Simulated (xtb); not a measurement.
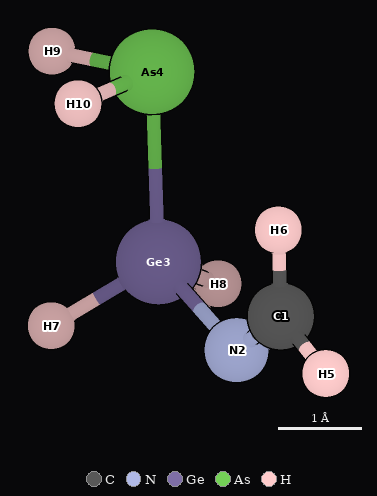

*The input geometry (ball-and-stick view, seen at a tilt; atoms are numbered from 1 in the order of the input). Sticks mark near contacts.*

Bond lengths as drawn: As–Ge 2.41 Å, As–H 1.50 to 1.51 Å, C–H 1.09 to 1.11 Å, C–N 1.25 Å, Ge–H 1.52 Å and Ge–N 1.85 Å.

## CH₆AsGeN: geometry relaxation (part 1 of 3)

System: CH₆AsGeN, SMILES C=[N][GeH2][AsH2].
Method: GFN2-xTB, ALPB solvent ch2cl2 (xtb 6.7.1).

The geometry was optimised with GFN2-xTB.

**Input (input.xyz)**
```
10
CH6AsGeN
C     -0.95587300     0.02043100    -1.71961700
N     -0.78715300    -0.92774100    -0.92661200
Ge    -0.02264900    -0.76662100     0.75064800
As     0.61075600     1.50555100     1.25138100
H     -1.41777400    -0.15518900    -2.68851300
H     -0.66430600     1.06693900    -1.51661400
H      1.04831500    -1.83977100     0.70663500
H     -1.09631000    -1.36716200     1.63828700
H      1.58296900     1.03451400     2.28727800
H      1.70201500     1.42905900     0.21712600
```

**File .CHRG**
```
0
```

**File .UHF**
```
0
```

**File xtb.inp**
```
$gbsa
   gbsagrid=tight
$end
```

Run on 1 thread of Intel Xeon @ 2.70GHz, 189 GiB of memory available, shared host.

Command:
```bash
xtb input.xyz -o --alpb ch2cl2 --gfn 2 -I xtb.inp > out.txt 2> xtb.err
```

**The program's output**
```
* xtb version 6.7.1
   ID    Z sym.   atoms
    1    6 C      1
    2    7 N      2
    3   32 Ge     3
    4   33 As     4
    5    1 H      5-10

           -------------------------------------------------
          |                Calculation Setup                |
           -------------------------------------------------

          program call               : xtb input.xyz -o --alpb ch2cl2 --gfn 2 -I xtb.inp
          coordinate file            : input.xyz
          omp threads                :                     1

           -------------------------------------------------
          |                 G F N 2 - x T B                 |
           -------------------------------------------------

      * Hamiltonian:
        H0-scaling (s, p, d)           1.850000    2.230000    2.230000
        zeta-weighting                 0.500000
      * Dispersion:
        s8                             2.700000
        a1                             0.520000
        a2                             5.000000
        s9                             5.000000
      * Repulsion:
        kExp                           1.500000    1.000000
        rExp                           1.000000
      * Coulomb:
        alpha                          2.000000
        third order                    shell-resolved
        anisotropic                    true
        a3                             3.000000
        a5                             4.000000
        cn-shift                       1.200000
        cn-exp                         4.000000
        max-rad                        5.000000

      * Solvation model:               ALPB
        Solvent                        ch2cl2
        Parameter file                 internal GFN2-xTB/ALPB
        Dielectric constant                8.9300E+00
        Reference state                gsolv [1 M gas/solution]
        Free energy shift                  4.1487E-03 Eh       2.6033E+00 kcal/mol
        Temperature                        2.9815E+02 K
        Density                            1.3300E+00 kg/L
        Solvent mass                       8.4930E+01 g/mol
        Interaction kernel             P16
        Born radius scaling (c1)           1.5691E+00
        Born radii integrator          GBOBC
        Born offset                        0.0000E+00 a0       0.0000E+00 AA
        H-bond correction              false
        Ion screening                  false
        Surface tension                    1.0000E-05 Eh       1.5569E+01 dyn/cm
        Grid points                               974 per atom

          ...................................................
          :                      SETUP                      :
          :.................................................:
          :  # basis functions                  34          :
          :  # atomic orbitals                  32          :
          :  # shells                           16          :
          :  # electrons                        24          :
          :  max. iterations                   250          :
          :  Hamiltonian                  GFN2-xTB          :
          :  restarted?                      false          :
          :  GBSA solvation                   true          :
          :  PC potential                    false          :
          :  electronic temp.          300.0000000     K    :
          :  accuracy                    1.0000000          :
          :  -> integral cutoff          0.2500000E+02      :
          :  -> integral neglect         0.1000000E-07      :
          :  -> SCF convergence          0.1000000E-05 Eh   :
          :  -> wf. convergence          0.1000000E-03 e    :
          :  Broyden damping             0.4000000          :
          :  net charge                          0          :
          :  unpaired electrons                  0          :
          ...................................................

 iter      E             dE          RMSdq      gap      omega  full diag
   1    -12.2798557 -0.122799E+02  0.830E+00    3.66       0.0  T
   2    -12.1374035  0.142452E+00  0.118E+01    2.95       1.0  T
   3    -12.4995220 -0.362118E+00  0.368E+00    3.10       1.0  T
   4    -12.5032546 -0.373260E-02  0.203E+00    3.03       1.0  T
   5    -12.5036026 -0.348051E-03  0.468E-01    2.92       1.0  T
   6    -12.5032204  0.382213E-03  0.609E-01    2.86       1.0  T
   7    -12.5034748 -0.254433E-03  0.438E-01    2.90       1.0  T
   8    -12.5037373 -0.262454E-03  0.106E-01    2.90       1.0  T
   9    -12.5037532 -0.158720E-04  0.232E-02    2.90       1.4  T
  10    -12.5037533 -0.166420E-06  0.618E-03    2.90       5.1  T
  11    -12.5037533  0.689116E-07  0.772E-03    2.90       4.1  T
  12    -12.5037533 -0.749183E-07  0.117E-03    2.90      27.0  T
  13    -12.5037533 -0.114537E-08  0.238E-04    2.90     132.7  T
  14    -12.5037533 -0.148134E-09  0.645E-05    2.90     490.3  T

   *** convergence criteria satisfied after 14 iterations ***

         #    Occupation            Energy/Eh            Energy/eV
      -------------------------------------------------------------
         1        2.0000           -0.6466930             -17.5974
       ...           ...                  ...                  ...
         6        2.0000           -0.4830587             -13.1447
         7        2.0000           -0.4632675             -12.6061
         8        2.0000           -0.4517363             -12.2924
         9        2.0000           -0.4398686             -11.9694
        10        2.0000           -0.4265741             -11.6077
        11        2.0000           -0.4039947             -10.9933
        12        2.0000           -0.3662082              -9.9650 (HOMO)
        13                         -0.2597907              -7.0693 (LUMO)
        14                         -0.1881495              -5.1198
        15                         -0.1858815              -5.0581
        16                         -0.1238193              -3.3693
        17                         -0.0938098              -2.5527
       ...                                ...                  ...
        32                          1.2167961              33.1107
      -------------------------------------------------------------
                  HL-Gap            0.1064175 Eh            2.8958 eV
             Fermi-level           -0.3129994 Eh           -8.5171 eV

 SCC (total)                   0 d,  0 h,  0 min,  0.012 sec
 SCC setup                      ...        0 min,  0.001 sec (  6.022%)
 Dispersion                     ...        0 min,  0.000 sec (  0.485%)
 classical contributions        ...        0 min,  0.000 sec (  0.129%)
 integral evaluation            ...        0 min,  0.002 sec ( 14.294%)
 iterations                     ...        0 min,  0.006 sec ( 49.886%)
 molecular gradient             ...        0 min,  0.003 sec ( 27.948%)
 printout                       ...        0 min,  0.000 sec (  1.113%)

         :::::::::::::::::::::::::::::::::::::::::::::::::::::
         ::                     SUMMARY                     ::
         :::::::::::::::::::::::::::::::::::::::::::::::::::::
         :: total energy             -12.392630997443 Eh    ::
         :: total w/o Gsasa/hb       -12.383940686917 Eh    ::
         :: gradient norm              0.003980109847 Eh/a0 ::
         :: HOMO-LUMO gap              2.895767307668 eV    ::
         ::.................................................::
         :: SCC energy               -12.503745857205 Eh    ::
         :: -> isotropic ES            0.004620964924 Eh    ::
         :: -> anisotropic ES          0.001786843110 Eh    ::
         :: -> anisotropic XC          0.010674863861 Eh    ::
         :: -> dispersion             -0.006751164251 Eh    ::
         :: -> Gsolv                  -0.010067054908 Eh    ::
         ::    -> Gelec               -0.001376744382 Eh    ::
         ::    -> Gsasa               -0.012839007888 Eh    ::
         ::    -> Ghb                  0.000000000000 Eh    ::
         ::    -> Gshift               0.004148697361 Eh    ::
         :: repulsion energy           0.111114859761 Eh    ::
         :: add. restraining           0.000000000000 Eh    ::
         :: total charge              -0.000000000000 e     ::
         :::::::::::::::::::::::::::::::::::::::::::::::::::::

      -----------------------------------------------------------
     |                   =====================                   |
     |                        A N C O P T                        |
     |                   =====================                   |
     |               Approximate Normal Coordinate               |
     |                Rational Function Optimizer                |
      -----------------------------------------------------------
      -----------------------------------------------------------
     |                   =====================                   |
     |                        A N C O P T                        |
     |                   =====================                   |
     |               Approximate Normal Coordinate               |
     |                Rational Function Optimizer                |
      -----------------------------------------------------------

          ...................................................
          :                      SETUP                      :
          :.................................................:
          :   optimization level            normal          :
          :   max. optcycles                   200          :
          :   ANC micro-cycles                  20          :
          :   degrees of freedom                24          :
          :.................................................:
          :   RF solver                   davidson          :
          :   write xtbopt.log                true          :
          :   linear?                        false          :
          :   energy convergence         0.5000000E-05 Eh   :
          :   grad. convergence          0.1000000E-02 Eh/α :
          :   maxmium RF displ.          1.0000000          :
          :   Hlow (freq-cutoff)         0.1000000E-01      :
          :   Hmax (freq-cutoff)         5.0000000          :
          :   S6 in model hess.         20.0000000          :
          ...................................................

generating ANC from exact Hessian ...
Using Lindh-Hessian (1995)
 Shifting diagonal of input Hessian by    1.0352523837439703E-002
 Lowest  eigenvalues of input Hessian
    0.010000    0.000000    0.000000    0.000000    0.000000    0.000000
    0.000000    0.010893    0.011315    0.011819    0.012115    0.013416
    0.016637    0.021904    0.022943    0.024214    0.028731    0.043434
 Highest eigenvalues
    0.440427    0.455870    0.485620    0.758112    1.299607    2.058014

........................................................................
.............................. CYCLE    1 ..............................
........................................................................

 iter      E             dE          RMSdq      gap      omega  full diag
   1    -12.5037533 -0.125038E+02  0.293E-05    2.90       0.0  T
   2    -12.5037533 -0.492051E-12  0.587E-06    2.90    5390.0  T
   3    -12.5037533  0.248690E-12  0.157E-05    2.90    2007.9  T
     SCC iter.                  ...        0 min,  0.002 sec
     gradient                   ...        0 min,  0.003 sec
 * total energy  :   -12.3926310 Eh     change       -0.5030643E-11 Eh
   gradient norm :     0.0039801 Eh/α   predicted     0.0000000E+00 (-100.00%)
   displ. norm   :     0.0452565 α      lambda       -0.6340157E-04
   maximum displ.:     0.0286928 α      in ANC's #8, #9, #5, ...

........................................................................
.............................. CYCLE    2 ..............................
........................................................................

 iter      E             dE          RMSdq      gap      omega  full diag
   1    -12.5030433 -0.125030E+02  0.234E-01    2.90       0.0  T
   2    -12.5030369  0.631876E-05  0.130E-01    2.90       1.0  T
   3    -12.5030331  0.380056E-05  0.126E-01    2.90       1.0  T
   4    -12.5030534 -0.202958E-04  0.437E-02    2.90       1.0  T
   5    -12.5030571 -0.360864E-05  0.173E-02    2.90       1.8  T
   6    -12.5030573 -0.210109E-06  0.112E-02    2.90       2.8  T
   7    -12.5030574 -0.170681E-06  0.337E-03    2.90       9.4  T
   8    -12.5030574 -0.110385E-07  0.915E-04    2.90      34.6  T
   9    -12.5030574 -0.502787E-09  0.309E-04    2.90     102.5  T
     SCC iter.                  ...        0 min,  0.004 sec
     gradient                   ...        0 min,  0.003 sec
 * total energy  :   -12.3926541 Eh     change       -0.2311597E-04 Eh
   gradient norm :     0.0016724 Eh/α   predicted    -0.3176651E-04 (  37.42%)
   displ. norm   :     0.0586721 α      lambda       -0.3010192E-04
   maximum displ.:     0.0432042 α      in ANC's #4, #5, #2, ...

........................................................................
.............................. CYCLE    3 ..............................
........................................................................

 iter      E             dE          RMSdq      gap      omega  full diag
   1    -12.5025141 -0.125025E+02  0.139E-01    2.90       0.0  T
   2    -12.5025145 -0.370209E-06  0.848E-02    2.90       1.0  T
   3    -12.5025133  0.118129E-05  0.216E-02    2.90       1.5  T
   4    -12.5025143 -0.987054E-06  0.184E-02    2.90       1.7  T
   5    -12.5025147 -0.392467E-06  0.704E-03    2.90       4.5  T
   6    -12.5025147  0.230502E-08  0.476E-03    2.90       6.6  T
   7    -12.5025147 -0.188417E-07  0.288E-03    2.90      11.0  T
   8    -12.5025147 -0.920502E-08  0.114E-03    2.90      27.7  T
   9    -12.5025147 -0.121385E-08  0.190E-04    2.90     166.4  T
  10    -12.5025147 -0.182467E-10  0.217E-05    2.90    1455.2  T
     SCC iter.                  ...        0 min,  0.004 sec
     gradient                   ...        0 min,  0.003 sec
 * total energy  :   -12.3926529 Eh     change        0.1201787E-05 Eh
   gradient norm :     0.0021181 Eh/α   predicted    -0.1507541E-04 (*******%)
   displ. norm   :     0.0270472 α      lambda       -0.3041314E-04
   maximum displ.:     0.0160017 α      in ANC's #4, #6, #2, ...

........................................................................
.............................. CYCLE    4 ..............................
........................................................................

 iter      E             dE          RMSdq      gap      omega  full diag
   1    -12.5025265 -0.125025E+02  0.800E-02    2.90       0.0  T
   2    -12.5025266 -0.121032E-06  0.450E-02    2.90       1.0  T
   3    -12.5025260  0.592170E-06  0.237E-02    2.90       1.3  T
   4    -12.5025266 -0.621518E-06  0.472E-03    2.90       6.7  T
   5    -12.5025267 -0.459232E-07  0.297E-03    2.90      10.6  T
   6    -12.5025267 -0.174481E-08  0.172E-03    2.90      18.4  T
   7    -12.5025267 -0.495762E-08  0.114E-03    2.90      27.6  T
   8    -12.5025267 -0.143867E-08  0.235E-04    2.90     134.4  T
   9    -12.5025267 -0.598011E-10  0.567E-05    2.90     557.6  T
     SCC iter.                  ...        0 min,  0.004 sec
     gradient                   ...        0 min,  0.003 sec
 * total energy  :   -12.3926685 Eh     change       -0.1556415E-04 Eh
   gradient norm :     0.0009808 Eh/α   predicted    -0.1521761E-04 (  -2.23%)
   displ. norm   :     0.0333223 α      lambda       -0.1123456E-04
   maximum displ.:     0.0205778 α      in ANC's #4, #8, #6, ...

........................................................................
.............................. CYCLE    5 ..............................
........................................................................

 iter      E             dE          RMSdq      gap      omega  full diag
   1    -12.5029075 -0.125029E+02  0.105E-01    2.90       0.0  T
   2    -12.5029076 -0.667932E-07  0.605E-02    2.90       1.0  T
   3    -12.5029042  0.342557E-05  0.434E-02    2.90       1.0  T
   4    -12.5029076 -0.340606E-05  0.154E-02    2.90       2.1  T
   5    -12.5029079 -0.378555E-06  0.763E-03    2.90       4.1  T
   6    -12.5029080 -0.713748E-07  0.136E-03    2.90      23.2  T
   7    -12.5029080 -0.489480E-09  0.916E-04    2.90      34.5  T
   8    -12.5029080 -0.922917E-09  0.468E-04    2.90      67.5  T
     SCC iter.                  ...        0 min,  0.004 sec
     gradient                   ...        0 min,  0.003 sec
 * total energy  :   -12.3926692 Eh     change       -0.7596982E-06 Eh
   gradient norm :     0.0008501 Eh/α   predicted    -0.5619714E-05 ( 639.73%)
   displ. norm   :     0.0196064 α      lambda       -0.6456215E-05
   maximum displ.:     0.0119049 α      in ANC's #4, #5, #10, ...

   *** GEOMETRY OPTIMIZATION CONVERGED AFTER 5 ITERATIONS ***
```

Time and hardware: the xtb run behind this (10 atoms in its input) needed 0.12 s of wall time on one thread of Intel Xeon at 2.7 GHz. The machine was shared with other jobs.
